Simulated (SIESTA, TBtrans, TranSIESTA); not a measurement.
**7 atomic layers of AlAs(001), As-terminated, between Au(100) leads (relaxed at zero bias, lead layers held): electron transport**

A study of how the conductance of 7 atomic layers of AlAs(001), As-terminated, between Au(100) leads (relaxed at zero bias, lead layers held) changes with the level of theory. The current runs along the third cell vector; the first and last atoms are layers of the leads.

Method: PBE, numerical atomic orbitals (DZP), PseudoDojo norm-conserving files converted to PSML; other levels are named step by step, in the first sound run; inputs show where later runs differ, in SIESTA 5.4.2, TranSIESTA 5.4.2 and TBtrans 5.4.2.

## (1) The starting structure

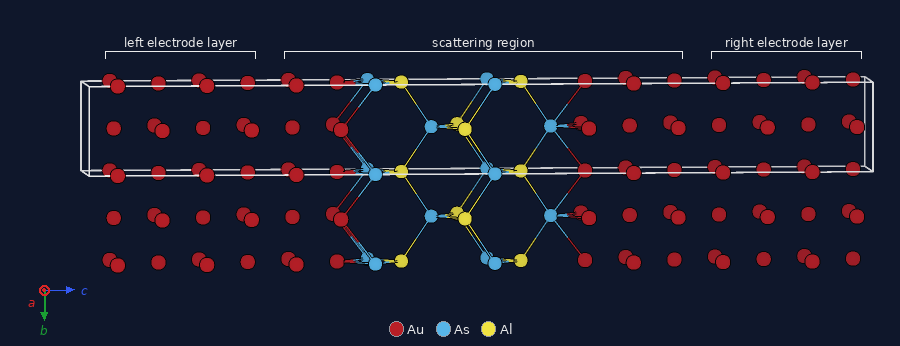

Start, viewed from the side, with the c axis across the page; gold red, arsenic blue, aluminium yellow. 1×2×1 cells are drawn. Some periodic images of atoms are drawn too.

The cell holds 33 atoms: 26 Au, 4 As and 3 Al. Cell: a = 4.170 Å, b = 4.170 Å, c = 36.595 Å, α = 90.0°, β = 90.0°, γ = 90.0°. Regions: left electrode layer, 8 atoms (8 Au); scattering region, 17 atoms (10 Au, 4 As and 3 Al); right electrode layer, 8 atoms (8 Au). The structure's axis is c.

## (2) Relaxing the channel

Contact distances set the coupling to the leads, so they are relaxed before any transport step; the lead layers are held so that they stay copies of the electrode cell.

RELAX.fdf reads:

```
SystemLabel RELAX
NumberOfAtoms 33
NumberOfSpecies 3
%block ChemicalSpeciesLabel
  1 79 Au
  2 33 As
  3 13 Al
%endblock ChemicalSpeciesLabel
LatticeConstant 1.0 Ang
%block LatticeVectors
  4.170000 0.000000 0.000000
  0.000000 4.170000 0.000000
  0.000000 0.000000 36.595226
%endblock LatticeVectors
AtomicCoordinatesFormat Ang
%block AtomicCoordinatesAndAtomicSpecies
  0.000000 0.000000 1.042500 1
  2.085000 2.085000 1.042500 1
  2.085000 0.000000 3.127500 1
  0.000000 2.085000 3.127500 1
  0.000000 0.000000 5.212500 1
  2.085000 2.085000 5.212500 1
  2.085000 0.000000 7.297500 1
  0.000000 2.085000 7.297500 1
  0.000000 0.000000 9.382500 1
  2.085000 2.085000 9.382500 1
  2.085000 0.000000 11.467500 1
  0.000000 2.085000 11.467500 1
  0.000000 0.000000 13.070521 2
  2.085000 0.000000 14.465385 3
  2.085000 2.085000 15.860249 2
  0.000000 2.085000 17.255113 3
  0.000000 0.000000 18.649977 2
  2.085000 0.000000 20.044841 3
  2.085000 2.085000 21.439705 2
  2.085000 0.000000 23.042726 1
  0.000000 2.085000 23.042726 1
  0.000000 0.000000 25.127726 1
  2.085000 2.085000 25.127726 1
  2.085000 0.000000 27.212726 1
  0.000000 2.085000 27.212726 1
  0.000000 0.000000 29.297726 1
  2.085000 2.085000 29.297726 1
  2.085000 0.000000 31.382726 1
  0.000000 2.085000 31.382726 1
  0.000000 0.000000 33.467726 1
  2.085000 2.085000 33.467726 1
  2.085000 0.000000 35.552726 1
  0.000000 2.085000 35.552726 1
%endblock AtomicCoordinatesAndAtomicSpecies
XC.Functional GGA
XC.Authors PBE
PAO.BasisSize DZP
PAO.EnergyShift 0.01 Ry
PAO.SplitNorm 0.15
Mesh.Cutoff 250 Ry
ElectronicTemperature 800 K
Spin non-polarized
MaxSCFIterations 70
SCF.MustConverge true
SCF.DM.Tolerance 0.001
SCF.H.Tolerance 0.01 eV
SCF.Mixer.Method Pulay
SCF.Mixer.Weight 0.05
SCF.Mixer.History 10
WriteMullikenPop 1
%block kgrid.MonkhorstPack
  4 0 0 0.0
  0 4 0 0.0
  0 0 1 0.0
%endblock kgrid.MonkhorstPack
Diag.ParallelOverK true
MD.TypeOfRun Broyden
MD.Steps 16
MD.MaxForceTol 0.08 eV/Ang
MD.MaxDispl 0.15 Ang
Geometry.Must.Converge false
WriteForces true
WriteMDXmol true
%block Geometry.Constraints
  atom [1 -- 8]
  atom [26 -- 33]
%endblock Geometry.Constraints
```

Command:

```
OMP_NUM_THREADS=1 mpirun -n 4 siesta RELAX.fdf > relax.out
```

The program printed:

```text
[set-up: chosen lines alone; mixer, timer, moment and ruler lines and repeats of a warning are left out throughout]
                           *  WELCOME TO SIESTA  *
reinit: Reading from file RELAX.fdf
reinit: System Label: RELAX
Semicore shell(s) with  8 electrons included in the valence for Au
Semicore shell(s) with 10 electrons included in the valence for As
%block PAO.Basis                 # Define Basis set
# WARNING: This information might be incomplete!
Au                    5                    # Species label, number of l-shells
 n=5   0   1                         # n, l, Nzeta
   2.437
   1.000
 n=6   0   2                         # n, l, Nzeta
   6.130      4.444
   1.000      1.000
 n=5   1   1                         # n, l, Nzeta
   2.867
   1.000
 n=6   1   1                         # n, l, Nzeta
   6.130
   1.000
 n=5   2   2                         # n, l, Nzeta
   4.668      3.122
   1.000      1.000
As                    4                    # Species label, number of l-shells
 n=4   0   2                         # n, l, Nzeta
   4.878      3.442
   1.000      1.000
 n=4   1   2                         # n, l, Nzeta
   6.330      4.543
   1.000      1.000
 n=3   2   1                         # n, l, Nzeta
   2.547
   1.000
 n=4   2   1                         # n, l, Nzeta
   6.330
   1.000
Al                    2                    # Species label, number of l-shells
 n=3   0   2                         # n, l, Nzeta
   6.130      4.449
   1.000      1.000
 n=3   1   2 P   1                   # n, l, Nzeta, Polarization, NzetaPol
   7.969      5.883
   1.000      1.000
%endblock PAO.Basis
siesta: System type = bulk
initatomlists: Number of atoms, orbitals, and projectors:     33   605   776
redata: Spin configuration                          = none
redata: Mesh Cutoff                                 =   250.0000 Ry
redata: Max. number of SCF Iter                     =       70
Total number of electrons:   563.000000
siesta: k-grid: Number of k-points = 11
  [ 1 -- 8 ]
  [ 26 -- 33 ]
                        Begin Broyden opt. move =      0
Attempting to read DM from file... Failed...
InitMesh: MESH = 40 x 40 x 360 = 576000
InitMesh: Mesh cutoff (required, used) =   250.000   254.302 Ry
[...]
iscf     Eharris(eV)        E_KS(eV)     FreeEng(eV)     dDmax    Ef(eV) dHmax(eV)
   scf:    1  -111882.047227  -114985.667414  -114986.062226  1.709129 -0.140488262.209305
   scf:    2     1563.121691   -81096.195781   -81096.507831 15.923351  0.776301**********
   scf:    3  -113573.105567  -116355.531054  -116355.760830 16.118446 -0.769292 84.811775
   scf:    4  -116506.753757  -116491.701838  -116491.885841  0.383452 -0.845186 10.138055
   scf:    5  -116515.839994  -116504.139823  -116504.308739  0.103599 -0.977825  9.125082
   scf:    6  -116563.564627  -116539.192217  -116539.331056  0.406101 -1.526499 10.770885
   scf:    7  -116548.055972  -116544.468059  -116544.595839  0.116280 -1.670873  4.802146
   scf:    8  -116549.220478  -116547.595193  -116547.713643  0.138870 -1.909913  5.113098
   scf:    9  -116547.790889  -116548.130416  -116548.252732  0.052802 -2.021276  1.945231
   scf:   10  -116548.106974  -116548.178480  -116548.301287  0.028030 -2.061529  2.617881
   scf:   11  -116548.266970  -116548.371930  -116548.492658  0.039164 -2.039611  0.903275
   scf:   12  -116548.318182  -116548.383019  -116548.505128  0.019540 -2.052763  0.685930
[... 84 or more further cycles, with the geometry moves between them ...]
   scf:    1  -116546.750091  -116548.053351  -116548.173948  0.036262 -2.119752  5.194415
   scf:    2   -93590.726598  -108916.149342  -108916.368306  7.110632 -1.651224549.708566
   scf:    3  -116566.658776  -116548.591564  -116548.711139  7.099799 -2.121985  2.098604
   scf:    4  -116548.682815  -116548.645040  -116548.764662  0.003624 -2.122993  1.526915
   scf:    5  -116548.713289  -116548.684135  -116548.803963  0.002657 -2.124269  0.999985
   scf:    6  -116548.717925  -116548.706779  -116548.826971  0.002816 -2.126167  0.342217
   scf:    7  -116548.710228  -116548.709066  -116548.829407  0.000865 -2.126982  0.125588
   scf:    8  -116548.709447  -116548.709325  -116548.829722  0.000364 -2.127291  0.049148
   scf:    9  -116548.709190  -116548.709320  -116548.829775  0.000617 -2.127636  0.025566
mix: Pulay -- inversion failed, > SVD [rank/size] 3 / 8
   scf:   10  -116548.709347  -116548.709334  -116548.829784  0.000029 -2.127606  0.017871
   scf:   11  -116548.709350  -116548.709342  -116548.829788  0.000022 -2.127586  0.012456
   scf:   12  -116548.709361  -116548.709354  -116548.829794  0.000231 -2.127555  0.000581
SCF Convergence by DM+H criterion
max |DM_out - DM_in|         :     0.0002305226
max |H_out - H_in|      (eV) :     0.0005809836
SCF cycle converged after 12 iterations
[...]
siesta: E_KS(eV) =          -116548.7094
[...]
Max    0.064285    constrained
[...]
outcoor: Relaxed atomic coordinates (Ang):
[...]
siesta: Final energy (eV):
siesta:  Band Struct. =  -18308.033655
siesta:       Kinetic =   38418.453292
siesta:       Hartree =  126962.597837
siesta:         Edftu =       0.000000
siesta:       Eso     =       0.000000
siesta:    Ext. field =       0.000000
siesta:         Exch. =  -19875.899310
siesta:         Corr. =   -1216.362146
siesta:     Bulk bias =       0.000000
siesta:   Exch.-corr. =  -21092.261456
siesta:  Ion-electron = -295600.530049
siesta:       Ion-ion =   34763.031022
siesta:       Ekinion =       0.000000
siesta: D3 dispersion =       0.000000
siesta:         Total = -116548.709354
siesta:         Fermi =      -2.127555
[...]
WARNING: BASIS_ENTHALPY and BASIS_HARRIS_ENTHALPY files are deprecated. They will be removed in future releases.
[...]
Job completed
Job completed
```

The job ended after 6.8 min (4 MPI ranks of Arm Neoverse V1, shared host; peak memory 1.2 GiB).

Relaxation path:

| step | energy less that of the first step (eV) |
| --- | --- |
| 1 | 0.0000 |
| 2 | -0.0832 |
| 3 | -0.2154 |
| 4 | -0.2462 |
| 5 | -0.2937 |
| 6 | -0.2972 |
| 7 | -0.3000 |

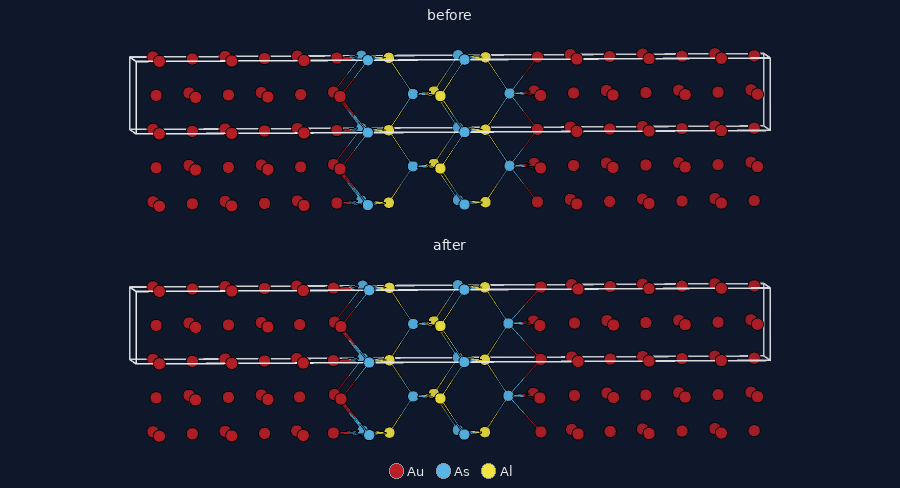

Before and after, at one scale.

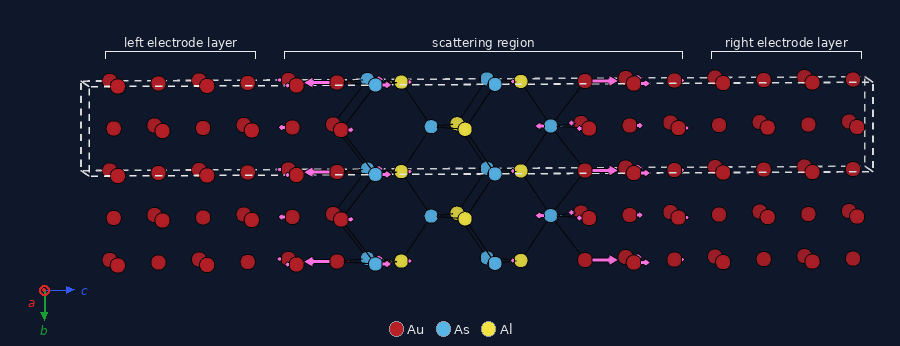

Displacements in the relaxation, exaggerated; the longest in the cell stands for 0.20 Å. 1×2×1 cells are drawn. Some periodic images of atoms are drawn too.

The atoms that moved most (Å):

| atom | dx | dy | dz | length |
| --- | --- | --- | --- | --- |
| Au11 | 0.000 | 0.000 | -0.200 | 0.200 |
| Au20 | 0.000 | 0.000 | 0.199 | 0.199 |
| As13 | 0.000 | 0.000 | 0.077 | 0.077 |
| Au22 | 0.000 | 0.000 | 0.076 | 0.076 |
| As19 | 0.000 | 0.000 | -0.075 | 0.075 |
| Au10 | 0.000 | 0.000 | -0.060 | 0.060 |
| Au23 | 0.000 | 0.000 | 0.054 | 0.054 |
| Au21 | 0.000 | 0.000 | -0.049 | 0.049 |

Final coordinates:

```cif
data_structure
_symmetry_space_group_name_H-M 'P 1'
_symmetry_Int_Tables_number 1
_cell_length_a 4.1700
_cell_length_b 4.1700
_cell_length_c 36.5952
_cell_angle_alpha 90.000
_cell_angle_beta 90.000
_cell_angle_gamma 90.000
_cell_volume 636.35
loop_
_atom_site_label
_atom_site_type_symbol
_atom_site_fract_x
_atom_site_fract_y
_atom_site_fract_z
_atom_site_occupancy
Au1 Au 0.00000 0.00000 0.02849 1
Au2 Au 0.50000 0.50000 0.02849 1
Au3 Au 0.50000 0.00000 0.08546 1
Au4 Au 0.00000 0.50000 0.08546 1
Au5 Au 0.00000 0.00000 0.14244 1
Au6 Au 0.50000 0.50000 0.14244 1
Au7 Au 0.50000 0.00000 0.19941 1
Au8 Au 0.00000 0.50000 0.19941 1
Au9 Au 0.00000 0.00000 0.25531 1
Au10 Au 0.50000 0.50000 0.25475 1
Au11 Au 0.50000 0.00000 0.30791 1
Au12 Au 0.00000 0.50000 0.31469 1
As13 As 0.00000 0.00000 0.35926 1
Al14 Al 0.50000 0.00000 0.39626 1
As15 As 0.50000 0.50000 0.43377 1
Al16 Al 0.00000 0.50000 0.47151 1
As17 As 0.00000 0.00000 0.50927 1
Al18 Al 0.50000 0.00000 0.54678 1
As19 As 0.50000 0.50000 0.58381 1
Au20 Au 0.50000 0.00000 0.63509 1
Au21 Au 0.00000 0.50000 0.62833 1
Au22 Au 0.00000 0.00000 0.68872 1
Au23 Au 0.50000 0.50000 0.68810 1
Au24 Au 0.50000 0.00000 0.74442 1
Au25 Au 0.00000 0.50000 0.74452 1
Au26 Au 0.00000 0.00000 0.80059 1
Au27 Au 0.50000 0.50000 0.80059 1
Au28 Au 0.50000 0.00000 0.85756 1
Au29 Au 0.00000 0.50000 0.85756 1
Au30 Au 0.00000 0.00000 0.91454 1
Au31 Au 0.50000 0.50000 0.91454 1
Au32 Au 0.50000 0.00000 0.97151 1
Au33 Au 0.00000 0.50000 0.97151 1
```

Numbers from this step:

```yaml
free_energy: -116548.8298 eV
fermi_energy: -2.128 eV
orbitals: 605
largest_force_component_on_a_free_atom: 0.06428 eV/Å
geometry_steps: 8
```

The path lists 7 of the run's 8 geometries; the energy of the last one is missing from the table. From the first geometry to the last the energy changes by -0.302 eV.

## (3) Bulk run of the lead

This step: PBE, numerical atomic orbitals (DZP), PseudoDojo norm-conserving files converted to PSML; periodic bulk run (SIESTA 5.4.2).

System of this step: principal layer of the lead. Symmetry: Fm-3m, No. 225, cubic system. The conventional cell has a = 4.170 Å, b = 4.170 Å, c = 4.170 Å, α = 90.00°, β = 90.00°, γ = 90.00°. Au has 12 Au at 2.95 Å nearest.

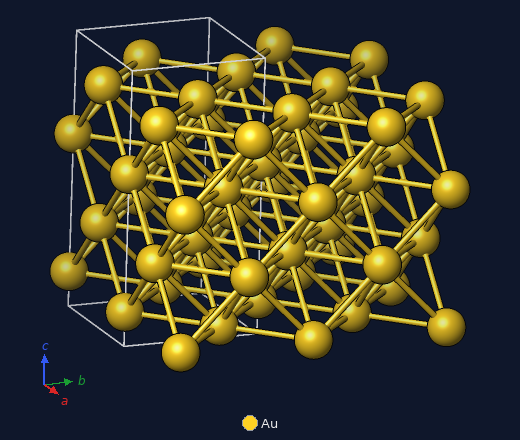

The cell of this step (gold yellow). 2×2×1 cells are drawn. Some periodic images of atoms are drawn too.

The half-infinite leads enter through self-energies, which come from the Hamiltonian of one bulk principal layer. This run also gives the lead's Fermi level, to which the junction is matched.

ELEC.fdf reads:

```
SystemLabel ELEC
NumberOfAtoms 8
NumberOfSpecies 3
%block ChemicalSpeciesLabel
  1 79 Au
  2 33 As
  3 13 Al
%endblock ChemicalSpeciesLabel
LatticeConstant 1.0 Ang
%block LatticeVectors
  4.170000 0.000000 0.000000
  0.000000 4.170000 0.000000
  0.000000 0.000000 8.340000
%endblock LatticeVectors
AtomicCoordinatesFormat Ang
%block AtomicCoordinatesAndAtomicSpecies
  0.000000 0.000000 1.042500 1
  2.085000 2.085000 1.042500 1
  2.085000 0.000000 3.127500 1
  0.000000 2.085000 3.127500 1
  0.000000 0.000000 5.212500 1
  2.085000 2.085000 5.212500 1
  2.085000 0.000000 7.297500 1
  0.000000 2.085000 7.297500 1
%endblock AtomicCoordinatesAndAtomicSpecies
XC.Functional GGA
XC.Authors PBE
PAO.BasisSize DZP
PAO.EnergyShift 0.01 Ry
PAO.SplitNorm 0.15
Mesh.Cutoff 300 Ry
ElectronicTemperature 300 K
Spin non-polarized
MaxSCFIterations 200
SCF.MustConverge true
SCF.DM.Tolerance 0.0001
SCF.H.Tolerance 0.001 eV
SCF.Mixer.Method Pulay
SCF.Mixer.Weight 0.05
SCF.Mixer.History 10
WriteMullikenPop 1
%block kgrid.MonkhorstPack
  6 0 0 0.0
  0 6 0 0.0
  0 0 12 0.0
%endblock kgrid.MonkhorstPack
Diag.ParallelOverK true
TS.HS.Save true
TS.DE.Save true
```

Command:

```
OMP_NUM_THREADS=1 mpirun -n 4 siesta ELEC.fdf > dzp.lead.out
```

The program printed:

```text
[set-up: chosen lines alone; mixer, timer, moment and ruler lines and repeats of a warning are left out throughout]
                           *  WELCOME TO SIESTA  *
reinit: Reading from file ELEC.fdf
reinit: System Label: ELEC
Semicore shell(s) with  8 electrons included in the valence for Au
Semicore shell(s) with 10 electrons included in the valence for As
%block PAO.Basis                 # Define Basis set
# WARNING: This information might be incomplete!
Au                    5                    # Species label, number of l-shells
 n=5   0   1                         # n, l, Nzeta
   2.437
   1.000
 n=6   0   2                         # n, l, Nzeta
   6.130      4.444
   1.000      1.000
 n=5   1   1                         # n, l, Nzeta
   2.867
   1.000
 n=6   1   1                         # n, l, Nzeta
   6.130
   1.000
 n=5   2   2                         # n, l, Nzeta
   4.668      3.122
   1.000      1.000
As                    4                    # Species label, number of l-shells
 n=4   0   2                         # n, l, Nzeta
   4.878      3.442
   1.000      1.000
 n=4   1   2                         # n, l, Nzeta
   6.330      4.543
   1.000      1.000
 n=3   2   1                         # n, l, Nzeta
   2.547
   1.000
 n=4   2   1                         # n, l, Nzeta
   6.330
   1.000
Al                    2                    # Species label, number of l-shells
 n=3   0   2                         # n, l, Nzeta
   6.130      4.449
   1.000      1.000
 n=3   1   2 P   1                   # n, l, Nzeta, Polarization, NzetaPol
   7.969      5.883
   1.000      1.000
%endblock PAO.Basis
siesta: System type = bulk
initatomlists: Number of atoms, orbitals, and projectors:      8   152   200
redata: Spin configuration                          = none
redata: Mesh Cutoff                                 =   300.0000 Ry
redata: Max. number of SCF Iter                     =      200
Total number of electrons:   152.000000
siesta: k-grid: Number of k-points = 240
Attempting to read DM from file... Failed...
InitMesh: MESH = 48 x 48 x 90 = 207360
InitMesh: Mesh cutoff (required, used) =   300.000   321.851 Ry
[...]
iscf     Eharris(eV)        E_KS(eV)     FreeEng(eV)     dDmax    Ef(eV) dHmax(eV)
   scf:    1   -32185.910798   -32225.055074   -32225.065596  1.796731  0.693016 11.990292
   scf:    2   -32236.641173   -32230.953244   -32230.963551  0.103014  0.419524 10.613905
   scf:    3   -32260.927681   -32251.847213   -32251.854933  0.662901 -1.443272  0.136670
   scf:    4   -32251.781225   -32251.820534   -32251.828362  0.018868 -1.514937  0.263518
   scf:    5   -32251.868657   -32251.850413   -32251.858054  0.016492 -1.559256  0.049754
   scf:    6   -32251.846700   -32251.849534   -32251.857133  0.007368 -1.545263  0.079564
   scf:    7   -32251.851424   -32251.850924   -32251.858540  0.005021 -1.556453  0.006072
mix: Pulay -- inversion failed, > SVD [rank/size] 4 / 6
   scf:    8   -32251.850933   -32251.850933   -32251.858547  0.000454 -1.555685  0.001430
   scf:    9   -32251.850932   -32251.850932   -32251.858547  0.000003 -1.555665  0.001424
   scf:   10   -32251.850932   -32251.850932   -32251.858547  0.000007 -1.555657  0.001343
   scf:   11   -32251.850933   -32251.850932   -32251.858547  0.000006 -1.555649  0.001265
   scf:   12   -32251.850932   -32251.850932   -32251.858548  0.000097 -1.555519  0.000104
SCF Convergence by DM+H criterion
max |DM_out - DM_in|         :     0.0000974669
max |H_out - H_in|      (eV) :     0.0001039716
SCF cycle converged after 12 iterations
[...]
siesta: E_KS(eV) =           -32251.8509
[...]
Max    0.027535    constrained
[...]
siesta: Final energy (eV):
siesta:  Band Struct. =   -5007.516818
siesta:       Kinetic =    9241.665178
siesta:       Hartree =    5919.500859
siesta:         Edftu =       0.000000
siesta:       Eso     =       0.000000
siesta:    Ext. field =       0.000000
siesta:         Exch. =   -5336.336898
siesta:         Corr. =    -329.981047
siesta:     Bulk bias =       0.000000
siesta:   Exch.-corr. =   -5666.317945
siesta:  Ion-electron =  -22022.385210
siesta:       Ion-ion =  -19724.313815
siesta:       Ekinion =       0.000000
siesta: D3 dispersion =       0.000000
siesta:         Total =  -32251.850932
siesta:         Fermi =      -1.555519
[...]
WARNING: BASIS_ENTHALPY and BASIS_HARRIS_ENTHALPY files are deprecated. They will be removed in future releases.
[...]
Mulliken Atomic Populations:
Atom #   charge [q] valence [e]  Species
     1     0.000000   19.000000  Au
     2     0.000000   19.000000  Au
     3    -0.000000   19.000000  Au
     4     0.000000   19.000000  Au
     5    -0.000000   19.000000  Au
     6     0.000000   19.000000  Au
     7    -0.000000   19.000000  Au
     8    -0.000000   19.000000  Au
--------------------
 Total    -0.000000
[...]
Job completed
Job completed
```

Elapsed: 21 s, on 4 MPI ranks; peak memory 0.78 GiB.

Numbers from this step:

```
free energy                                    : -32251.8585 eV
Fermi energy                                   : -1.556 eV
orbitals                                       : 152
largest coupling past the next principal layer : 0 eV
```

SIESTA lists orbital radii in bohr. The longest on the lead's atoms, 6.13 bohr, is 3.24 Å, so two such orbitals overlap up to 6.49 Å; the nearest atoms of layers two apart are 10.63 Å apart. The projectors of the pseudopotentials let the Hamiltonian reach a little farther than the overlap.

A principal layer may touch only the next one. The stored Hamiltonian has no element past the next layer.

(Continued in part 2 of 4.)

[Logs are printed without paths, hosts, clocks, repeated set-up lines and the standing remarks that a program may print on its own settings, such as how far it seeks lower states.]

[Hosts, paths, dates, database ids (printed as entryN), source tags and the programs' standing remarks are cut or masked in the printed files.]

[The hand estimate by Mott's formula is printed only where it lies within 25 % of the full integral.]
